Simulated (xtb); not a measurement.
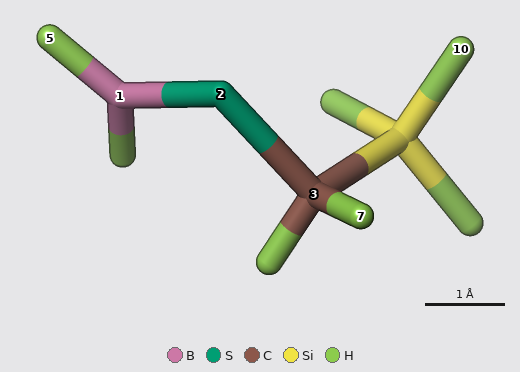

*The structure as given in the input (stick view, seen at a tilt; atoms are numbered from 1 in the order of the input).*

Bond lengths as drawn: B–H 1.17 Å, B–S 1.74 Å, C–H 1.09 Å, C–S 1.84 Å, C–Si 1.90 Å and H–Si 1.46 Å.

## Energy and gradient calculation of CH$_{7}$BSSi

CH$_{7}$BSSi, multiplicity 3, computed with GFN0-xTB (xtb 6.7.1).

The geometry is that of the parent species in another charge or spin state. The geometry comes from this level: GFN2-xTB.

The program's output:
```
* xtb version 6.7.1
   ID    Z sym.   atoms
    1    5 b      1
    2   16 s      2
    3    6 c      3
    4   14 si     4
    5    1 h      5-11

           -------------------------------------------------
          |                Calculation Setup                |
           -------------------------------------------------

          program call               : xtb mol.coord --gfn 0 --grad
          coordinate file            : mol.coord
          omp threads                :                     1

           -------------------------------------------------
          |                 G F N 0 - x T B                 |
           -------------------------------------------------

      * Hamiltonian:
        H0-scaling (s, p, d)           2.000000    2.486800    2.270000
        zeta-weighting                 1.000000
      * Dispersion:
        s8                             2.850000
        a1                             0.800000
        a2                             4.600000
        s9                             0.000000
      * Repulsion:
        kExp                           1.500000
        rExp                           1.000000
      * Coulomb:
        alpha                          0.000000
        third order                    atomic
        anisotropic                    false
      * Polar bond correction:
        rad-shift                      0.053700
        strength                      -0.012900
        en-exp                         3.484700
        en-scale                       0.509700

          ...................................................
          :                      SETUP                      :
          :.................................................:
          :  # basis functions                  42          :
          :  # atomic orbitals                  40          :
          :  # shells                           24          :
          :  # electrons                        24          :
          :  electronic temp.          300.0000000     K    :
          :  accuracy                    1.0000000          :
          :  -> integral cutoff          0.2500000E+02      :
          :  -> integral neglect         0.1000000E-07      :
          ...................................................
  Checking positiv definite overlap ...  done.

         #    Occupation            Energy/Eh            Energy/eV
      -------------------------------------------------------------
         1        2.0000           -0.7453903             -20.2831
       ...           ...                  ...                  ...
         7        2.0000           -0.4770322             -12.9807
         8        2.0000           -0.4742130             -12.9040
         9        2.0000           -0.4731124             -12.8740
        10        2.0000           -0.4568418             -12.4313
        11        2.0000           -0.4388900             -11.9428
        12        1.0000           -0.4038906             -10.9904
        13        1.0000           -0.2444703              -6.6524 (HOMO)
        14        0.0000           -0.2252190              -6.1285 (LUMO)
        15        0.0000           -0.2223262              -6.0498
        16        0.0000           -0.2206178              -6.0033
        17                         -0.2030814              -5.5261
        18                         -0.1287661              -3.5039
       ...                                ...                  ...
        40                          0.8467988              23.0426
      -------------------------------------------------------------
                  HL-Gap            0.0192513 Eh            0.5239 eV
             Fermi-level            0.0000000 Eh            0.0000 eV

 EHT (total)                   0 d,  0 h,  0 min,  0.004 sec
 EHT setup                      ...        0 min,  0.000 sec (  1.686%)
 Coordination number            ...        0 min,  0.000 sec (  0.666%)
 EEQ model density              ...        0 min,  0.000 sec (  2.045%)
 D4 Dispersion                  ...        0 min,  0.000 sec (  3.285%)
 Integral evaluation            ...        0 min,  0.001 sec ( 28.715%)
 Cholesky factorization         ...        0 min,  0.000 sec (  1.439%)
 Zeroth order Hamiltonian       ...        0 min,  0.000 sec ( 12.971%)
 Gradient calculation           ...        0 min,  0.002 sec ( 45.309%)

         :::::::::::::::::::::::::::::::::::::::::::::::::::::
         ::                     SUMMARY                     ::
         :::::::::::::::::::::::::::::::::::::::::::::::::::::
         :: total energy             -12.283908550952 Eh    ::
         :: gradient norm              0.079138881706 Eh/a0 ::
         :: HOMO-LUMO gap              0.523853922904 eV    ::
         ::.................................................::
         :: H0 energy                -12.373655516017 Eh    ::
         :: repulsion energy           0.136340813995 Eh    ::
         :: electrostat energy        -0.043735726201 Eh    ::
         :: -> Gsolv                   0.000000000000 Eh    ::
         ::    -> Gsasa                0.000000000000 Eh    ::
         ::    -> Gshift               0.000000000000 Eh    ::
         :: dispersion energy         -0.002858122717 Eh    ::
         :: short-range corr.         -0.000000000012 Eh    ::
         :: add. restraining           0.000000000000 Eh    ::
         :: total charge               0.000000000000 e     ::
         :::::::::::::::::::::::::::::::::::::::::::::::::::::

           -------------------------------------------------
          |                Property Printout                |
           -------------------------------------------------

    * Orbital Energies and Occupations

         #    Occupation            Energy/Eh            Energy/eV
      -------------------------------------------------------------
         1        2.0000           -0.7453903             -20.2831
         2        2.0000           -0.6302220             -17.1492
         3        2.0000           -0.5938517             -16.1595
         4        2.0000           -0.5422466             -14.7553
         5        2.0000           -0.5268549             -14.3365
         6        2.0000           -0.5039924             -13.7143
         7        2.0000           -0.4770322             -12.9807
         8        2.0000           -0.4742130             -12.9040
         9        2.0000           -0.4731124             -12.8740
        10        2.0000           -0.4568418             -12.4313
        11        2.0000           -0.4388900             -11.9428
        12        1.0000           -0.4038906             -10.9904
        13        1.0000           -0.2444703              -6.6524 (HOMO)
        14        0.0000           -0.2252190              -6.1285 (LUMO)
        15        0.0000           -0.2223262              -6.0498
        16        0.0000           -0.2206178              -6.0033
        17                         -0.2030814              -5.5261
        18                         -0.1287661              -3.5039
        19                         -0.1238237              -3.3694
        20                         -0.1046828              -2.8486
        21                         -0.1025404              -2.7903
        22                         -0.1004190              -2.7325
        23                         -0.0918098              -2.4983
        24                         -0.0789233              -2.1476
       ...                                ...                  ...
        40                          0.8467988              23.0426
      -------------------------------------------------------------
                  HL-Gap            0.0192513 Eh            0.5239 eV
             Fermi-level            0.0000000 Eh            0.0000 eV

     #   Z          covCN         q      C6AA      α(0)
     1   5          2.781    -0.146    41.209    10.466
     2  16          1.958     0.014   137.972    19.804
     3   6          3.691    -0.449    34.397     8.489
     4  14          3.718     0.505   137.131    21.640
     5   1          0.940     0.066     2.130     2.282
     6   1          0.940     0.067     2.121     2.277
     7   1          0.925     0.133     1.513     1.924
     8   1          0.925     0.135     1.500     1.915
     9   1          0.918    -0.105     5.747     3.749
    10   1          0.919    -0.106     5.767     3.756
    11   1          0.918    -0.113     6.026     3.839

 Mol. C6AA /au·bohr⁶  :       2325.040231
 Mol. C8AA /au·bohr⁸  :      87772.820579
 Mol. α(0) /au        :         80.141649

Wiberg/Mayer (AO) data.
largest (>0.10) Wiberg bond orders for each atom

 ---------------------------------------------------------------------------
     #   Z sym  total        # sym  WBO       # sym  WBO       # sym  WBO
 ---------------------------------------------------------------------------
     1   5      2.975 --     2      0.952     5      0.880     6      0.879
                             4      0.184
     2  16      2.419 --     3      1.226     1      0.952     4      0.198
     3   6      3.917 --     2      1.226     7      0.942     8      0.939
                             4      0.722
     4  14      3.838 --    10      0.890    11      0.886     9      0.883
                             3      0.722     2      0.198     1      0.184
     5   1      0.885 --     1      0.880
     6   1      0.883 --     1      0.879
     7   1      0.999 --     3      0.942
     8   1      0.983 --     3      0.939
     9   1      0.913 --     4      0.883
    10   1      0.912 --     4      0.890
    11   1      0.910 --     4      0.886
 ---------------------------------------------------------------------------

Topologies differ in total number of bonds
Writing topology from bond orders to xtbtopo.mol

 dipole moment from electron density (au)
     X       Y       Z
   1.2851  -1.3314   0.2216  total (Debye):    4.737

           -------------------------------------------------
          | TOTAL ENERGY              -12.283908550952 Eh   |
          | GRADIENT NORM               0.079138881706 Eh/α |
          | HOMO-LUMO GAP               0.523853922904 eV   |
           -------------------------------------------------

------------------------------------------------------------------------
------------------------------------------------------------------------
 total:
 *  cpu-time:     0 d,  0 h,  0 min,  0.016 sec
 * ratio c/w:     0.995 speedup
 SCF:
 *  cpu-time:     0 d,  0 h,  0 min,  0.004 sec
 * ratio c/w:     0.996 speedup
```

This output came from the following input.

Input file (mol.coord):
```
$coord
     -1.145230723307      3.725595054700      1.273316360034  b
      1.831144614762      2.373269245395      0.905159916434  s
      1.244743701030     -1.041900498812      1.107133844635  c
      0.035791412800     -2.314309790307     -2.035178344438  si
     -1.255855290643      5.926861428231      1.211711288371  h
     -2.916225355522      2.450540146631      1.607552219697  h
      3.050925033686     -1.880787720056      1.616131576302  h
     -0.068294702144     -1.361906720757      2.653232170758  h
     -2.296036138682     -0.987627564513     -2.704084700772  h
      1.975670868774     -1.875572075952     -3.950037826522  h
     -0.456595626232     -5.014161504560     -1.684936504500  h
$end
```

File .CHRG:
```
0
```

File .UHF:
```
2
```

Command:
```bash
xtb mol.coord --gfn 0 --grad > mol.out 2> xtb.err
```

Results in brief:

| quantity | value |
| --- | --- |
| outcome | converged |
| electrons treated | 24 |
| total energy | −12.283909 hartree |
| dispersion energy | −0.002858 hartree |
| basis functions | 42 |
| largest force | 2.738 eV/Å |
| dipole moment | 4.74 D |
| hardware | 1 thread of Arm Neoverse N1, 98 GiB of memory available, shared host |
| peak memory | 0.072 GiB |
